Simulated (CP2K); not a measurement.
# Carbon dioxide: bond lengths and angles

Carbon dioxide (CO₂), its geometry optimised with PBE in CP2K.

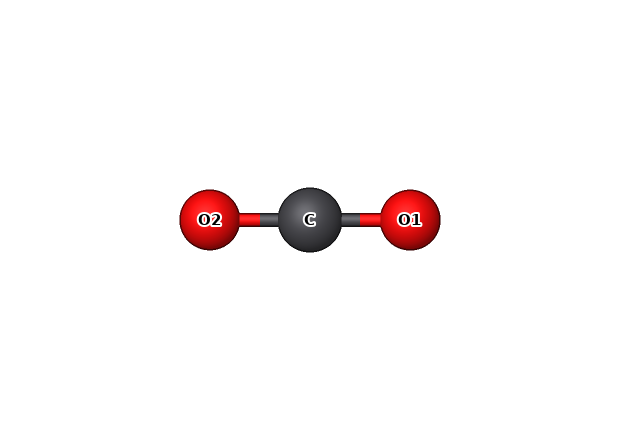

| bond | length (Å) |
| --- | --- |
| O1–C | 1.179 |
| C–O2 | 1.179 |

| angle | degrees |
| --- | --- |
| O1–C–O2 | 180.0 |

The run (CP2K, relaxation, PBE, CO2, 3 atoms, basis TZV2P-MOLOPT) took 41 s on 2 threads of Arm Neoverse V2, shared host.
